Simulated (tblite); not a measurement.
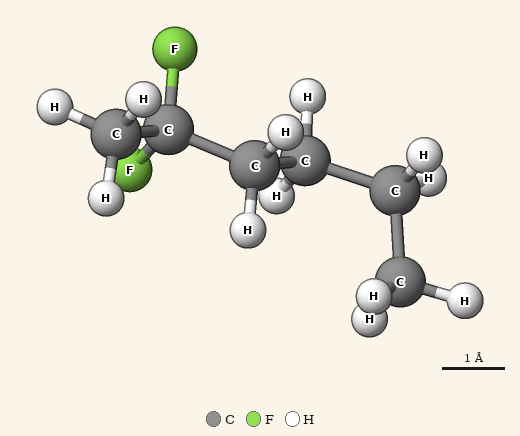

The starting structure (ball-and-stick view, seen at a tilt).

**Run report: C6H12F2, geometry relaxation**

- system: C6H12F2
- method: GFN2-xTB geometry optimisation, gas phase (tblite 0.8.0)

**Input**
```
{"job": {"xc": "GFN2-xTB", "basis": "xTB", "kind": "relax"}, "charge": 0, "multiplicity": 1}
C     -2.631500    -0.303000    -0.639400
C     -1.935800     0.922000    -0.075900
C     -0.611900     0.578000     0.653900
C      0.458200     0.038700    -0.294800
C      1.776200    -0.190200     0.454000
C      2.859500    -0.740100    -0.454700
F      1.588500    -1.043300     1.477200
F      2.210900     0.988000     0.985900
H     -3.607500    -0.012700    -1.048000
H     -2.067400    -0.758300    -1.443400
H     -2.814300    -1.057100     0.133400
H     -1.746800     1.637600    -0.866400
H     -2.607600     1.407500     0.660000
H     -0.246400     1.495600     1.126700
H     -0.820600    -0.129400     1.456500
H      0.121200    -0.920000    -0.699200
H      0.613000     0.740000    -1.108000
H      2.579900    -1.718300    -0.864000
H      3.084100    -0.047800    -1.267700
H      3.792800    -0.876500     0.126300
```

The first line tells a small driver script what to run in tblite; the rest is the geometry in Å.

Run as:
```bash
OMP_NUM_THREADS=1 python <driver script> task.json out
```

**Output**
```
step      E/eV     max force
  0    -774.18522    1.262
  1    -774.23682    0.277
  2    -774.24322    0.169
  3    -774.24577    0.101
  4    -774.24662    0.052
  5    -774.24693    0.031
  6    -774.24693    0.031
  7    -774.24704    0.028
  8    -774.24728    0.021
  9    -774.24735    0.022
 10    -774.24749    0.021
 11    -774.24755    0.018
 12    -774.24759    0.013
 13    -774.24763    0.013
 14    -774.24768    0.017
 15    -774.24773    0.022
 16    -774.24778    0.016
 17    -774.24781    0.013
 18    -774.24783    0.011
 19    -774.24785    0.012
 20    -774.24787    0.010
 21    -774.24789    0.009
 22    -774.24789    0.007
 23    -774.24790    0.006
 24    -774.24791    0.005
 25    -774.24791    0.006
 26    -774.24792    0.006
 27    -774.24792    0.006
 28    -774.24793    0.006
 29    -774.24794    0.006
 30    -774.24795    0.007
 31    -774.24795    0.006
 32    -774.24796    0.007
 33    -774.24796    0.005
 34    -774.24796    0.004
```

**Trajectory as extended XYZ (Å, eV, eV/Å), 5 of the 12 frames kept, from step=0 to step=34**
```
20
Properties=species:S:1:pos:R:3:forces:R:3 step=0 energy=-774.18522
C    -2.6315   -0.3030   -0.6394   -0.5960  -0.0920  -0.0010
C    -1.9358    0.9220   -0.0759    0.1660  -0.1230   0.8760
C    -0.6119    0.5780    0.6539   -0.5780   0.5450  -0.1780
C     0.4582    0.0387   -0.2948   -0.3240  -0.2500   0.4720
C     1.7762   -0.1902    0.4540   -0.0650   0.1280  -1.2540
C     2.8595   -0.7401   -0.4547    0.9270  -0.3670  -0.0150
F     1.5885   -1.0433    1.4772   -0.0800  -0.1690   0.6120
F     2.2109    0.9880    0.9859    0.0030   0.0360   0.2880
H    -3.6075   -0.0127   -1.0480    0.2070  -0.0810   0.0730
H    -2.0674   -0.7583   -1.4434    0.1260  -0.0490  -0.0690
H    -2.8143   -1.0571    0.1334    0.1290   0.1910  -0.1180
H    -1.7468    1.6376   -0.8664    0.0960   0.1390  -0.1830
H    -2.6076    1.4075    0.6600    0.2950  -0.2030  -0.3160
H    -0.2464    1.4956    1.1267    0.0540  -0.0590  -0.0680
H    -0.8206   -0.1294    1.4565    0.0510  -0.1370  -0.0930
H     0.1212   -0.9200   -0.6992    0.1670   0.0800  -0.0100
H     0.6130    0.7400   -1.1080    0.1340   0.0670  -0.0790
H     2.5799   -1.7183   -0.8640   -0.0480   0.3590   0.1400
H     3.0841   -0.0478   -1.2677   -0.1870  -0.0840   0.1270
H     3.7928   -0.8765    0.1263   -0.4780   0.0680  -0.2080
20
Properties=species:S:1:pos:R:3:forces:R:3 step=9 energy=-774.24735
C    -2.6420   -0.3030   -0.6396    0.0080   0.0070   0.0050
C    -1.9347    0.9193   -0.0629   -0.0060  -0.0010  -0.0110
C    -0.6258    0.5894    0.6547   -0.0220   0.0010   0.0010
C     0.4458    0.0362   -0.2870   -0.0180   0.0080   0.0050
C     1.7749   -0.1912    0.4274   -0.0010  -0.0030  -0.0050
C     2.8782   -0.7454   -0.4594   -0.0020   0.0010  -0.0020
F     1.5890   -1.0355    1.4903    0.0040   0.0150  -0.0060
F     2.2057    0.9789    0.9948   -0.0120  -0.0110   0.0010
H    -3.6083   -0.0150   -1.0479    0.0050  -0.0090   0.0060
H    -2.0623   -0.7560   -1.4404    0.0020   0.0100   0.0100
H    -2.8066   -1.0504    0.1334    0.0090   0.0080   0.0040
H    -1.7389    1.6348   -0.8655    0.0090  -0.0050   0.0120
H    -2.6018    1.4030    0.6542    0.0140   0.0010  -0.0100
H    -0.2430    1.4990    1.1234    0.0040  -0.0130  -0.0040
H    -0.8179   -0.1376    1.4465    0.0080  -0.0090  -0.0120
H     0.1279   -0.9206   -0.7017    0.0100   0.0020  -0.0050
H     0.6185    0.7374   -1.1054    0.0090  -0.0090   0.0020
H     2.5758   -1.7073   -0.8629   -0.0060   0.0090   0.0010
H     3.0776   -0.0511   -1.2705   -0.0070  -0.0050   0.0040
H     3.7827   -0.8744    0.1308   -0.0070   0.0040   0.0060
20
Properties=species:S:1:pos:R:3:forces:R:3 step=18 energy=-774.24783
C    -2.6394   -0.3019   -0.6373    0.0000   0.0020   0.0020
C    -1.9333    0.9219   -0.0642    0.0000  -0.0010  -0.0010
C    -0.6269    0.5857    0.6533   -0.0020   0.0030  -0.0010
C     0.4444    0.0349   -0.2898   -0.0050   0.0020   0.0020
C     1.7717   -0.1903    0.4272   -0.0060   0.0010  -0.0030
C     2.8749   -0.7440   -0.4587    0.0020   0.0010   0.0030
F     1.5868   -1.0338    1.4903   -0.0020   0.0070   0.0020
F     2.1988    0.9811    0.9941    0.0020  -0.0050   0.0030
H    -3.6080   -0.0205   -1.0442    0.0030   0.0010   0.0020
H    -2.0580   -0.7534   -1.4373   -0.0060   0.0000   0.0040
H    -2.7984   -1.0472    0.1389    0.0050   0.0020  -0.0030
H    -1.7329    1.6362   -0.8662    0.0020  -0.0070  -0.0030
H    -2.5984    1.4098    0.6514    0.0010  -0.0030  -0.0010
H    -0.2412    1.4915    1.1260    0.0050  -0.0030   0.0040
H    -0.8185   -0.1459    1.4410   -0.0050   0.0000  -0.0100
H     0.1304   -0.9220   -0.7071   -0.0010   0.0050   0.0000
H     0.6204    0.7366   -1.1071   -0.0060  -0.0020   0.0040
H     2.5705   -1.7056   -0.8612    0.0040   0.0030  -0.0030
H     3.0736   -0.0500   -1.2699    0.0010  -0.0040  -0.0020
H     3.7781   -0.8724    0.1329    0.0080  -0.0030   0.0000
20
Properties=species:S:1:pos:R:3:forces:R:3 step=24 energy=-774.24791
C    -2.6387   -0.3016   -0.6363    0.0010   0.0020   0.0010
C    -1.9326    0.9228   -0.0648    0.0000  -0.0010  -0.0010
C    -0.6271    0.5853    0.6531   -0.0020  -0.0010   0.0000
C     0.4438    0.0352   -0.2903    0.0020   0.0010   0.0000
C     1.7710   -0.1900    0.4269    0.0050  -0.0010   0.0020
C     2.8750   -0.7438   -0.4581    0.0000  -0.0010  -0.0020
F     1.5850   -1.0322    1.4909    0.0000  -0.0020   0.0000
F     2.1980    0.9812    0.9943    0.0030   0.0030  -0.0010
H    -3.6078   -0.0209   -1.0424    0.0000  -0.0010   0.0040
H    -2.0582   -0.7536   -1.4367   -0.0030   0.0010   0.0000
H    -2.7956   -1.0468    0.1404   -0.0010   0.0020  -0.0010
H    -1.7314    1.6353   -0.8683    0.0000  -0.0020   0.0010
H    -2.5974    1.4113    0.6506    0.0010   0.0010  -0.0050
H    -0.2396    1.4889    1.1287   -0.0040  -0.0010   0.0010
H    -0.8211   -0.1483    1.4380   -0.0010  -0.0010   0.0010
H     0.1299   -0.9213   -0.7082   -0.0010  -0.0010   0.0000
H     0.6186    0.7373   -1.1073    0.0010   0.0040  -0.0010
H     2.5709   -1.7052   -0.8611    0.0030  -0.0020   0.0000
H     3.0732   -0.0503   -1.2698    0.0020  -0.0010   0.0000
H     3.7791   -0.8725    0.1327   -0.0040   0.0020   0.0010
20
Properties=species:S:1:pos:R:3:forces:R:3 step=34 energy=-774.24796
C    -2.6400   -0.3014   -0.6354   -0.0010   0.0010   0.0010
C    -1.9321    0.9231   -0.0663    0.0010  -0.0020   0.0000
C    -0.6281    0.5840    0.6537    0.0000  -0.0020  -0.0010
C     0.4440    0.0363   -0.2901    0.0010   0.0010   0.0000
C     1.7716   -0.1897    0.4261    0.0000   0.0010   0.0020
C     2.8759   -0.7441   -0.4583    0.0000   0.0000   0.0000
F     1.5853   -1.0317    1.4902    0.0020   0.0000   0.0020
F     2.2001    0.9814    0.9928   -0.0020   0.0020   0.0030
H    -3.6104   -0.0211   -1.0384    0.0000   0.0000   0.0010
H    -2.0619   -0.7540   -1.4372   -0.0030   0.0010   0.0010
H    -2.7944   -1.0460    0.1423   -0.0020   0.0010  -0.0010
H    -1.7283    1.6333   -0.8711   -0.0010  -0.0020   0.0010
H    -2.5971    1.4147    0.6467    0.0020   0.0000  -0.0010
H    -0.2423    1.4863    1.1331    0.0010  -0.0020  -0.0020
H    -0.8236   -0.1521    1.4360    0.0000   0.0000   0.0000
H     0.1304   -0.9198   -0.7094    0.0000   0.0020  -0.0020
H     0.6184    0.7401   -1.1058    0.0010   0.0010   0.0000
H     2.5734   -1.7061   -0.8608   -0.0010  -0.0010   0.0000
H     3.0750   -0.0510   -1.2702    0.0000   0.0000   0.0000
H     3.7789   -0.8713    0.1343    0.0020   0.0000  -0.0010
```

**Summary**

- outcome: converged
- total energy: −774.2480 eV
- hardware: 1 CPU thread, shared host
- wall time: 0.62 s
- peak memory: 0.18 GiB

Hardware: one thread of Intel Xeon at 2.5 GHz. The machine was shared with other jobs.
